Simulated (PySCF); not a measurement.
# CH₉FO₄Si₄: what the fields show

```xyz
19

O     3.1966    1.0700    0.0489
C     2.2178    0.9485   -0.6533
O     1.6482    2.0039   -1.2472
Si    1.3544   -0.7334   -0.9809
O     2.2366   -1.8461   -0.1855
Si   -0.6700   -0.9381    0.0805
F    -1.5086   -1.9600   -0.8737
Si   -0.9910   -1.6306    2.2740
O    -1.5019    0.4487   -0.0580
Si   -2.2659    1.7205   -0.7126
H     2.1302    2.8221   -1.0320
H     1.5094   -0.8922   -2.4405
H     3.1763   -1.7398   -0.0506
H     0.1804   -2.3728    2.7546
H    -1.1950   -0.5127    3.2066
H    -2.1496   -2.5186    2.4492
H    -2.9173    1.2830   -1.9438
H    -3.2190    2.1254    0.3188
H    -1.2417    2.7314   -0.9620
```

Geometry: GFN2-xTB.

Computed with PBE0/pcSseg-1, SCF density, gas phase, non-relativistic in PySCF 2.14.0.

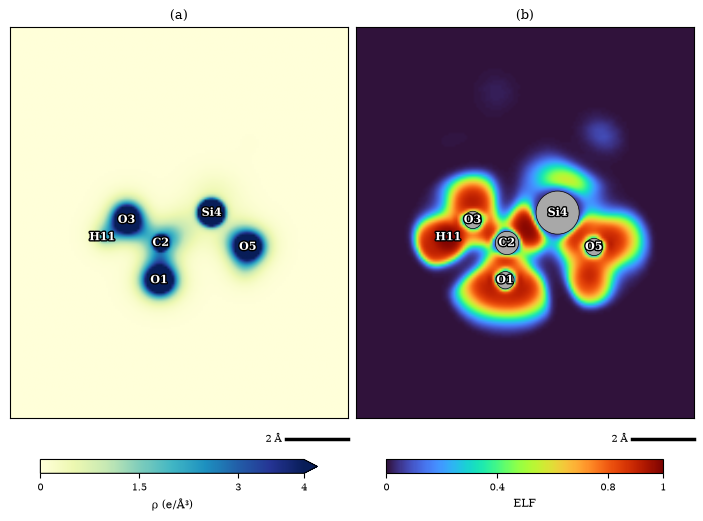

Figure 1. (a) total electron density; (b) electron localisation function on the plane of atoms C2, Si4 and O5. Grey discs cover the atomic cores in the ELF map.

> Read the bonding off the picture.

The plane passes through O, C, Si and H nuclei. C–O (1.21 Å): ρ is about 3.3 e/Å³ halfway; the ELF peaks at about 0.85 between the atoms (a short, multiple covalent bond). Si–O (1.63 Å): ρ at the midpoint is about 1.2 e/Å³; the ELF peaks at about 0.85 between the atoms, as expected for a polar covalent bond. C–Si (1.92 Å): ρ is about 0.92 e/Å³ halfway; the ELF peaks at about 1 between the atoms; a covalent bond. O–H (0.97 Å): ρ is about 3.7 e/Å³ halfway; the ELF climbs to about 1 towards the hydrogen, as it does in any bond to H: an ordinary covalent bond to hydrogen. C–O (1.34 Å): the density is about 2.5 e/Å³ at the midpoint; the ELF peaks at about 0.90 between the atoms (a shared but strongly polarised pair). The ELF also peaks beside O1, O5 and O3, away from the bonds: lone-pair regions.

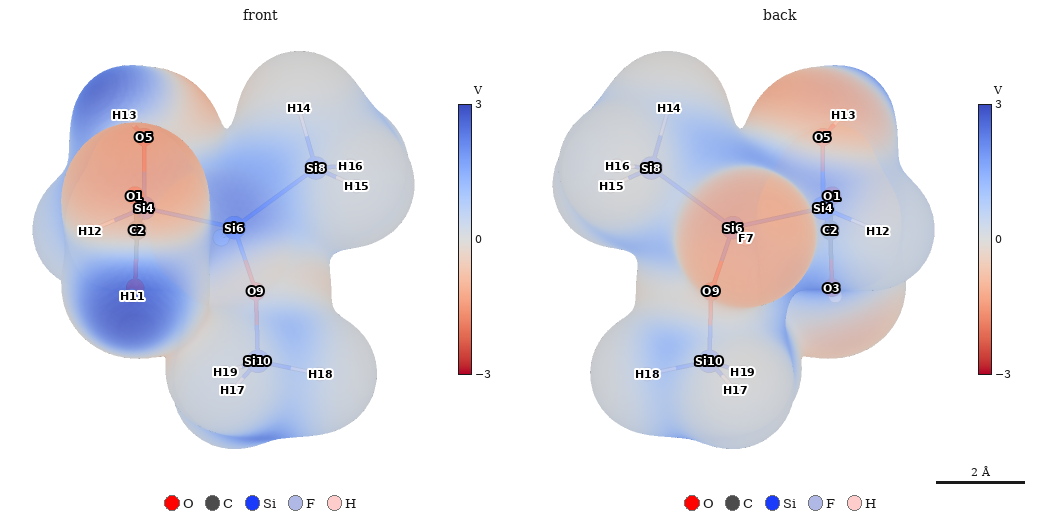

Figure 2. The molecular electrostatic potential painted on the density surface at 0.002 e/bohr³, seen from the front and from behind; red is negative and blue positive.

> Where is the surface potential most negative and most positive?

The most negative region (about −1.3 V) lies over O1, the most positive (about +2.6 V) over H11. O1 is a likely acceptor of a hydrogen bond.

> What dipole moment does the calculation give?

Its dipole moment is 2.18 D.

Run time: the PBE0/pcSseg-1 NMR shielding run behind this (19 atoms in its input) took 2.4 min on one thread of Arm Neoverse N1, with a peak memory of 1.1 GiB. The host was shared, so the time is rough.
